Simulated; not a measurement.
# Br···CH$_{2}$F$_{2}$ (SMILES [Br-].FCF) (charge −1): what the fields show

```yaml
atoms:
  - { symbol: Br, position_ang: [0.1197, -0.0059, -3.0264] }
  - { symbol: F, position_ang: [0.2792, 1.0959, 1.2780] }
  - { symbol: C, position_ang: [-0.0470, 0.0014, 0.5277] }
  - { symbol: F, position_ang: [0.2524, -1.0985, 1.2812] }
  - { symbol: H, position_ang: [-1.1238, 0.0142, 0.3465] }
  - { symbol: H, position_ang: [0.5193, -0.0069, -0.4070] }
```

Geometry: PBE0-D4/def2-TZVPD.

Computed with RKS PBE0-D4/def2-TZVPPD.

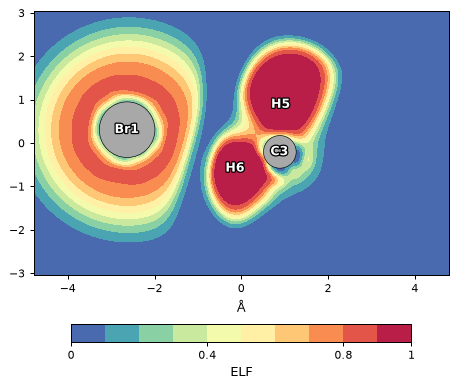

Figure 1. Electron localisation function on the plane of atoms H5, C3 and H6. Grey discs cover the atomic cores.

Describe what can be read from this map.

The section cuts through Br, C and H sites.
Br1···H6 (2.65 Å): the ELF dips to about 0.10 between them; a weak contact between the two molecules.
C–H (1.09 Å): the ELF climbs to about 1 towards the hydrogen, as it does in any bond to H: an ordinary covalent bond to hydrogen.

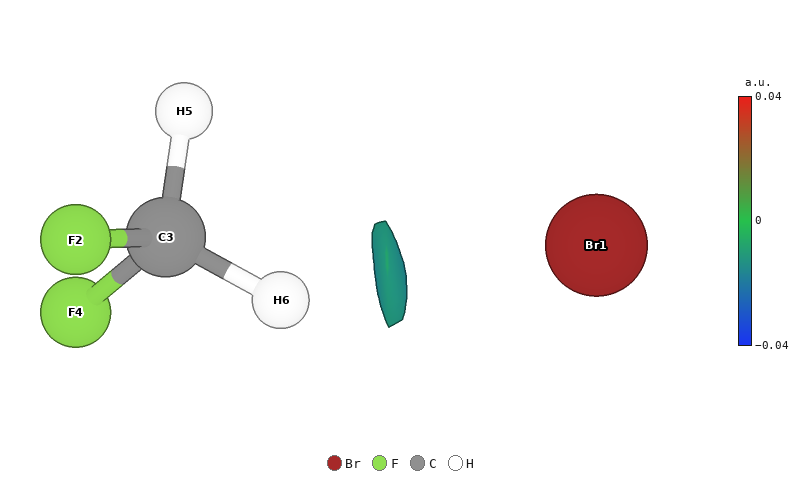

Figure 2. Non-covalent interaction (NCI) plot: the surface where the reduced density gradient is 0.5, for densities under 0.05 a.u., coloured by sign(λ₂)ρ; seen from one side.

Identify the weak interactions.

Between H6 on one side and Br1 on the other: a weakly attractive contact (blue-green).

Cost: the PBE0-D4/def2-TZVPPD run behind this (6 atoms in its input) needed 0.8 s of wall time on 4 threads of AMD EPYC 9R45. The command was `dft run in.yaml --threads 4 --pin off --events-out ev --progress --plain --max-ram 9574MiB`. The host was shared with other jobs. The program was a development build.
